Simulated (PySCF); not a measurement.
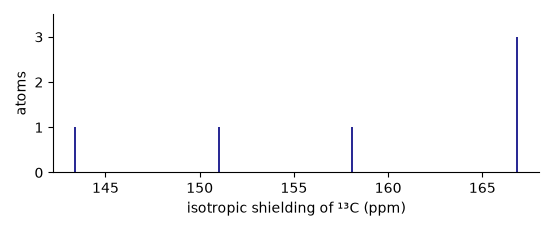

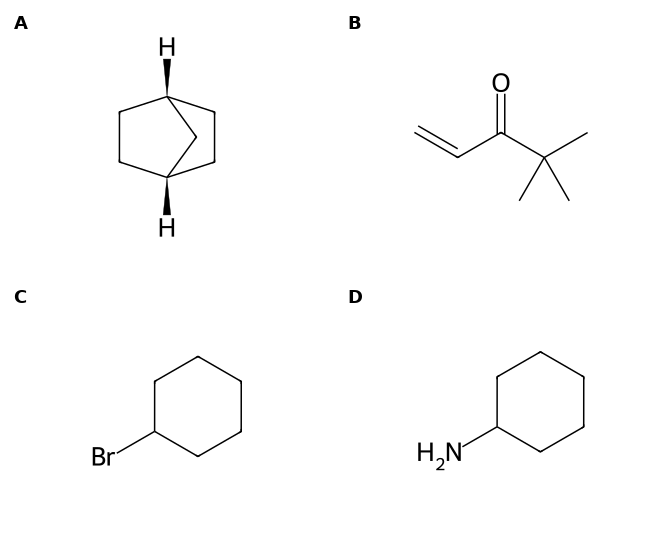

The sticks are computed shieldings of one of the molecules, for one fixed geometry (PBE0-D3(BJ)/def2-SVP) with near-equal lines merged to their mean. Low shielding means a high chemical shift. Method: GIAO PBE0/aug-cc-pVDZ NMR shielding, non-relativistic, gas phase (PySCF 2.14.0).

**Match the spectrum to a structure.**

D, `NC1CCCCC1`. Its 6 C atoms give lines at 143.4, 151.0, 158.1, 166.8 (3 atoms) ppm.

Timing: 4 timed runs behind this (PBE0/aug-cc-pVDZ NMR shielding; inputs of 18 to 20 atoms) needed 49 to 61 s of wall time each, on one thread (processor not recorded).
